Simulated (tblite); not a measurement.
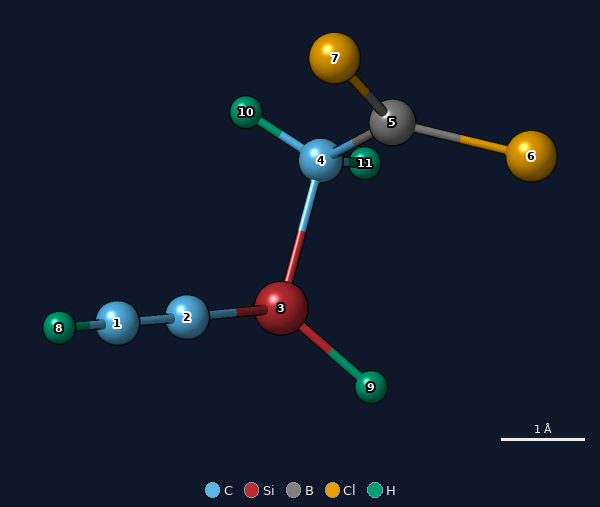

Figure 1. The structure as given in the input (ball-and-stick view, seen at a tilt; atoms are numbered from 1 in the order of the input). Bond lengths as drawn: B–C 1.55 Å, B–Cl 1.73 to 1.74 Å, C–C 1.21 Å, C–H 1.05 to 1.09 Å, C–Si 1.82 to 1.92 Å and H–Si 1.46 Å.

**C₃H₄BCl₂Si: frequency calculation**

The run: frequency calculation of C₃H₄BCl₂Si, multiplicity 2. Method and program: GFN2-xTB harmonic vibrations, gas phase (tblite 0.8.0).

It belongs to a series of runs on one base structure; here: H removed from Si.

**Input file**
```
{"job": {"kind": "ir", "xc": "GFN2-xTB", "basis": "xTB"}, "charge": 0, "multiplicity": 2}
C      2.652458    -0.285941     1.172973
C      1.710350     0.076594     0.509139
Si     0.391759     0.595739    -0.640747
C     -0.800526    -0.820553    -1.154242
B     -1.568677    -1.122563     0.161970
Cl    -2.942608    -0.161316     0.622890
Cl    -0.991705    -2.301614     1.294100
H      3.447402    -0.600223     1.785862
H     -0.241627     1.859381    -0.292104
H     -0.216635    -1.659591    -1.525619
H     -1.434767    -0.457481    -1.960185
```

The first line tells a small driver script what to run in tblite; the rest is the geometry in Å.

Command:
```bash
OMP_NUM_THREADS=1 python <driver script> task.json out
```

**The program's output**
```
mode    cm-1     km/mol
  1      26.6      0.22
  2      43.2      0.02
  3      91.6      0.08
  4     115.3      0.18
  5     224.2      4.15
  6     248.4      5.88
  7     254.0      0.80
  8     274.5     10.59
  9     392.4     18.86
 10     414.8      3.32
 11     501.8     27.34
 12     578.6     48.57
 13     619.9     25.98
 14     640.3     21.14
 15     655.3     10.56
 16     684.5     41.18
 17     755.2     80.94
 18     824.9    171.63
 19    1041.8    113.41
 20    1048.7     49.76
 21    1103.6     11.13
 22    1441.0     10.07
 23    2136.0      9.79
 24    2328.0    228.21
 25    3008.0     13.09
 26    3016.1      7.23
 27    3357.2      9.87
```

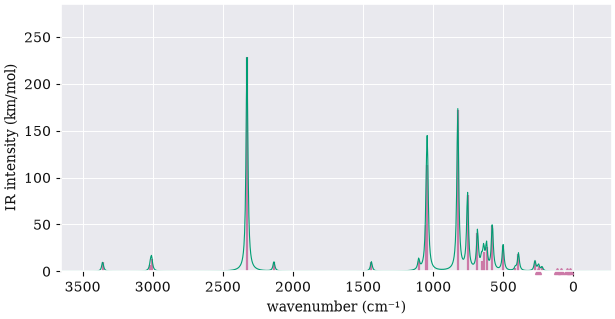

Figure 2. Harmonic infrared spectrum, unscaled: sticks (degenerate modes added up, dark ones marked on the axis) with a Lorentzian envelope of 16 cm⁻¹ full width, scaled to the tallest stick. 27 modes from 27 to 3357 cm⁻¹, none imaginary. The strongest line is at 2328 cm⁻¹ (228 km/mol).

**Key numbers**

```csv
quantity,value
outcome,converged
total energy,−556.6318 eV
zero-point energy,36.9200 kcal/mol
hardware,"1 CPU thread, shared host"
peak memory,0.18 GiB
```

Timing: the GFN2-xTB harmonic vibrations run behind this (11 atoms in its input) took 0.35 s (wall time) on one thread of Arm Neoverse V2. The machine was shared, so the time is rough.
